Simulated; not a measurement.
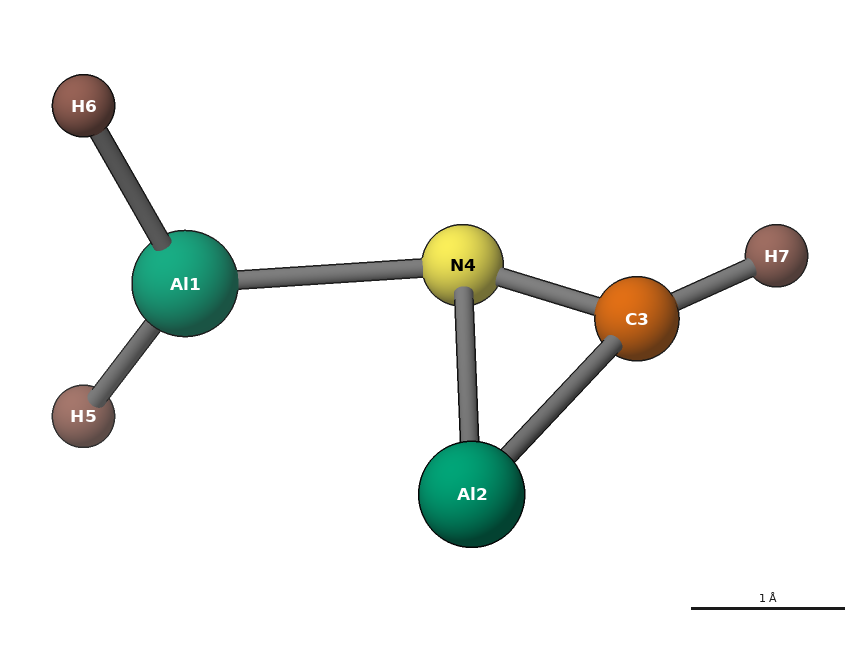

The view is orthographic, and the bar gives the scale. Computed geometry: PBE0-D4/def2-TZVP optimisation. No frequency run is at hand to confirm it as a minimum.

Reconstruct the coordinates (Å) as seen: x to the right, y up, z towards the viewer, origin at the mean of the atomic positions.

```xyz
7
CH3Al2N
Al  -1.32   0.15  -0.15
Al   0.57  -1.24   1.29
C    1.65  -0.09   0.09
N    0.51   0.26  -0.28
H   -1.99  -0.73  -1.29
H   -1.99   1.31   0.68
H    2.57   0.33  -0.34
```

The PBE0-D4/def2-TZVP run behind this (7 atoms in its input) took 32 s (wall time) on 2 threads of Arm Neoverse V1. The host was shared, and the program was a development build.
